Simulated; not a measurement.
System: C2H2F2Si (SMILES C#C[SiH](F)F).

```yaml
atoms:
  - { symbol: C, position_ang: [-3.9147, -0.2349, -2.9867] }
  - { symbol: C, position_ang: [-3.3579, -0.7019, -2.0112] }
  - { symbol: F, position_ang: [-1.2771, -2.2707, -0.9961] }
  - { symbol: F, position_ang: [-2.0583, -0.2414, 0.4219] }
  - { symbol: Si, position_ang: [-2.5753, -1.4276, -0.5415] }
  - { symbol: H, position_ang: [-4.4028, 0.1806, -3.8504] }
  - { symbol: H, position_ang: [-3.4771, -2.3069, 0.2201] }
```

Geometry: B3LYP-D3(BJ)/def2-SVP.

These are results of isolated molecule in a Gaussian basis; Kohn-Sham density functional theory, functional PBE0, not measurements.

### What will maps of the electron density and electron localisation function show?

C–C (1.22 Å): the density is about 2.8 e/Å³ at the midpoint; the ELF peaks at about 0.85 between the atoms: a short, multiple covalent bond.
Si–F (1.61 Å): the density is about 1.1 e/Å³ at the midpoint; the ELF peaks at about 0.85 in the valence shell of F, 0.6 Å from its nucleus, and is about 0.55 at the midpoint.
C–Si (1.82 Å): ρ is about 1 e/Å³ halfway; the ELF peaks at about 0.95 between the atoms, as expected for a covalent bond.
C–H (1.08 Å): the density is about 2.1 e/Å³ at the midpoint; the ELF climbs to about 1 towards the hydrogen, as it does in any bond to H; an ordinary covalent bond to hydrogen.

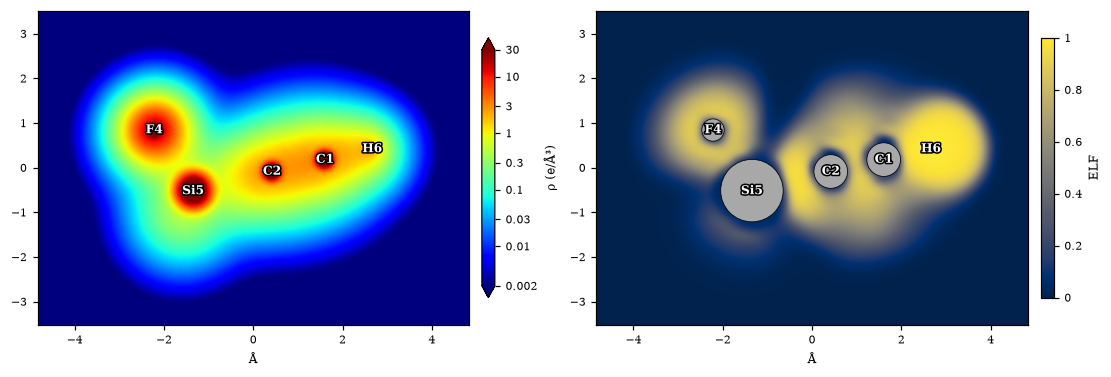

Computed electron density and electron localisation function on the plane of atoms C2, Si5 and F4, in this order. Grey discs cover the atomic cores in the ELF map. 

Cost: the run behind this (7 atoms in its input) took 13 s of wall time on one thread of Arm Neoverse V1. The command was `dft run input.yaml --threads 1 --pin off --max-ram 2610MiB --events-out events.jsonl --progress --plain --runs-dir runs`. The host was shared, so the time is rough. The program was a development build.
